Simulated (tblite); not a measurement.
```xyz
7
charge 0, multiplicity 1
C     1.5457    0.2218    0.7821
C     0.5217    0.1000    0.1743
C    -0.7443   -0.0397   -0.5063
F    -1.5258    1.0603   -0.3354
Cl   -1.6278   -1.4665    0.1541
H     2.4583    0.3249    1.2904
H    -0.6244   -0.1959   -1.5864
```

Describe the molecule in this file.

It has 7 atoms: 3 carbon, 2 hydrogen, 1 chlorine and 1 fluorine (C3H2ClF). SMILES: `C#C[C@H](F)Cl`. It has no ring. Among its groups: alkyne, C–F bond, C–Cl bond. This geometry has C1 symmetry. Coordination: 2 C linear; 1 C tetrahedral.

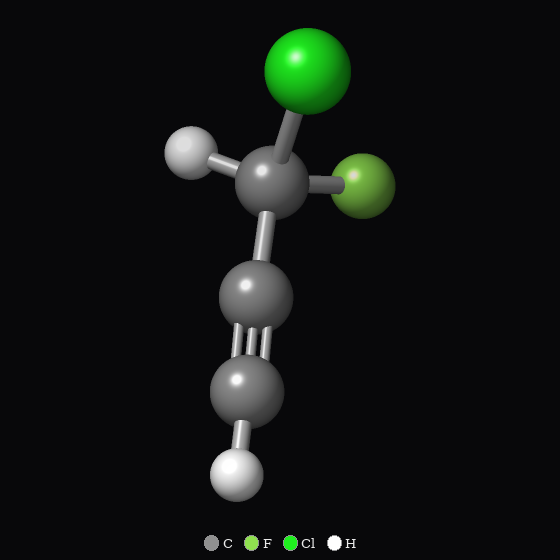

The picture comes from a calculation with tblite.
